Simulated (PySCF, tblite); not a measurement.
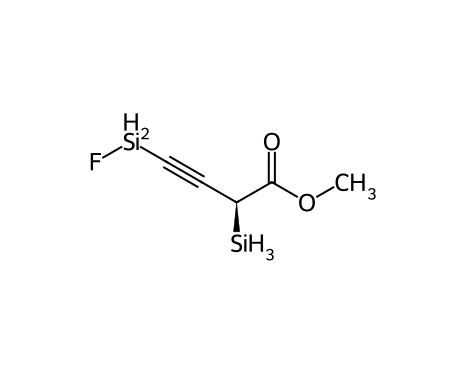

A structural formula.

> Write the SMILES.

COC(=O)[C@@H]([SiH3])C#C[SiH2]F

> Give the formula, hydrogens included.

C5H9FO2Si2.

> An optimisation with GFN2-xTB gave a structure of which point group?

C1.

The parts below concern this one geometry. Atoms keep their numbers from picture to picture. The computed structure is the end point of a GFN2-xTB optimisation. A GFN2-xTB frequency run at this geometry shows a minimum.

**Charges**

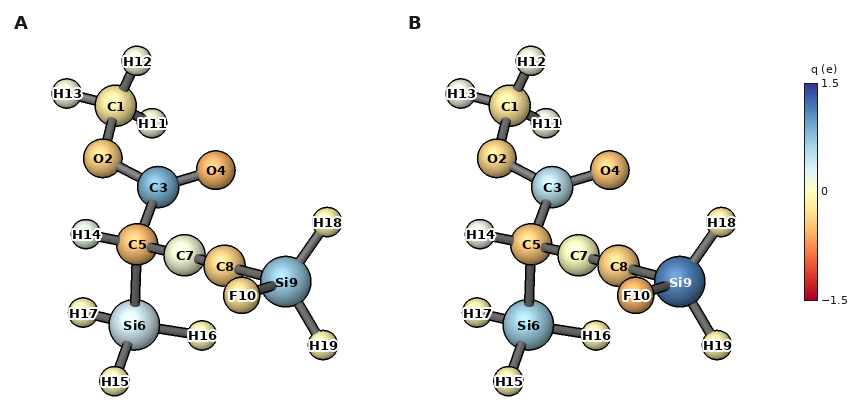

Atomic charges of one calculation by 2 schemes, on one colour scale. A GFN2-xTB frequency run at this geometry shows a minimum. Level of theory: PBE0/pcSseg-1 (PySCF 2.14.0).

> The schemes are ESP-fitted, IAO. Which panel shows which?

A ESP-fitted, B IAO.

List the charges (e), one line for each set of equivalent atoms.

```tsv
atom	ESP-fitted	IAO
C1	−0.18	−0.21
O2	−0.38	−0.35
C3	0.85	0.52
O4	−0.54	−0.46
C5	−0.48	−0.44
Si6	0.38	0.65
C7	0.11	0.02
C8	−0.37	−0.39
Si9	0.72	1.12
F10	−0.31	−0.54
H11	0.12	0.15
H12	0.12	0.15
H13	0.14	0.16
H14	0.21	0.20
H15	−0.06	−0.10
H16	−0.05	−0.10
H17	−0.08	−0.11
H18	−0.10	−0.14
H19	−0.11	−0.14
```

**Quadrupole coupling**

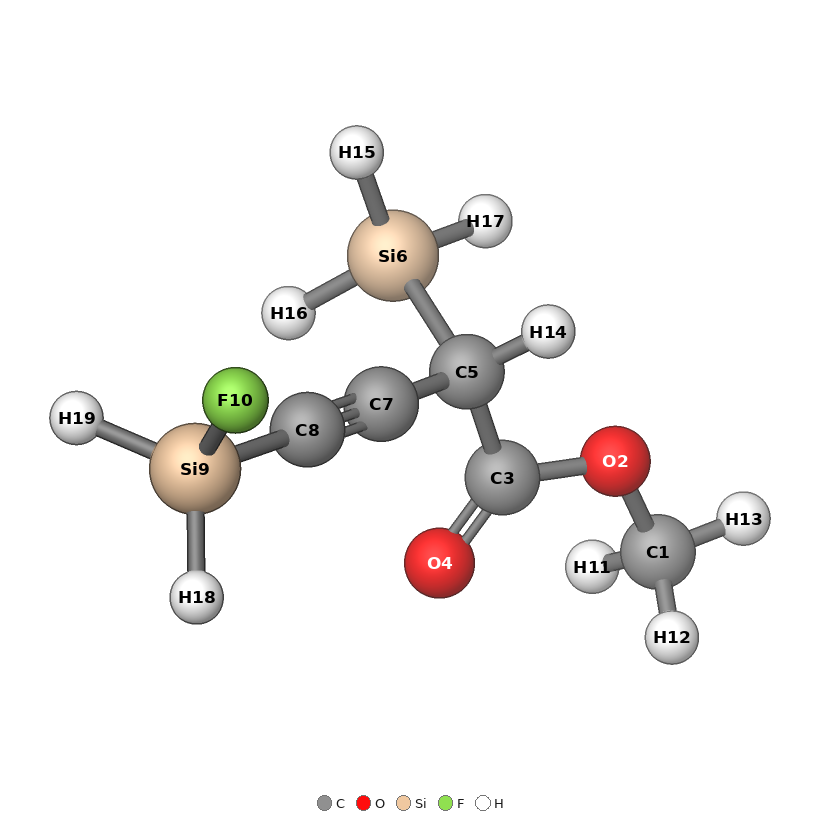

A GFN2-xTB frequency run at this geometry shows a minimum. Electric field gradients from the ground-state density, PBE0/pcSseg-1 (PySCF 2.14.0), non-relativistic apart from any core potentials.

Give the largest field-gradient component, the quadrupole coupling constant and the asymmetry for 17O at O2 (Q = −25.6 mb), 17O at O4 (Q = −25.6 mb).

| atom | V_zz (a.u.) | e²qQ/h (MHz) | η |
| --- | --- | --- | --- |
| O2 | 1.732 | −10.42 | 0.40 |
| O4 | −1.597 | 9.61 | 0.17 |

**Bond orders**

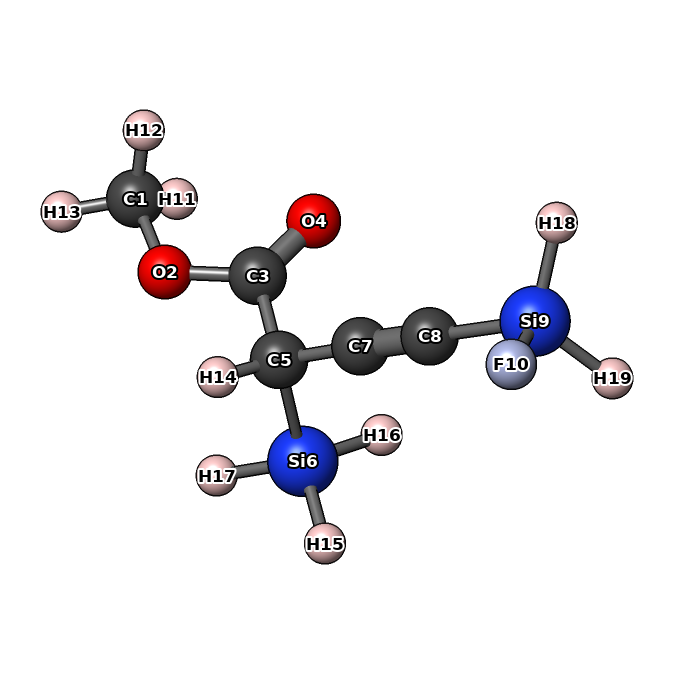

The thickness of each stick grows with its Mayer bond order. A GFN2-xTB frequency run at this geometry shows a minimum. Computed with PBE0/pcSseg-1 (PySCF 2.14.0).

> Which bond between heavy atoms has the highest Mayer bond order?

C7–C8, 2.41, at a length of 1.206 Å.

List the Mayer bond orders of C1–O2, O2–C3, C3–O4, C3–C5, C5–Si6, C5–C7, C7–C8, C8–Si9, Si9–F10 (bonds between heavy atoms, one of each equivalent set).

| bond | Mayer order | length (Å) |
| --- | --- | --- |
| C1–O2 | 0.87 | 1.420 |
| O2–C3 | 1.08 | 1.347 |
| C3–O4 | 1.97 | 1.203 |
| C3–C5 | 0.95 | 1.494 |
| C5–Si6 | 0.79 | 1.933 |
| C5–C7 | 0.99 | 1.437 |
| C7–C8 | 2.41 | 1.206 |
| C8–Si9 | 1.04 | 1.838 |
| Si9–F10 | 0.94 | 1.614 |

The geometry is semi-empirical. Around Si such bond lengths and angles can be off by a tenth of an ångström or more and by several degrees, and values that hang on the shape move with them.

Wall time with 19 atoms in the input: PBE0/pcSseg-1 NMR shielding in PySCF, 88 s, on one thread of Arm Neoverse N1. The hosts were shared with other jobs.
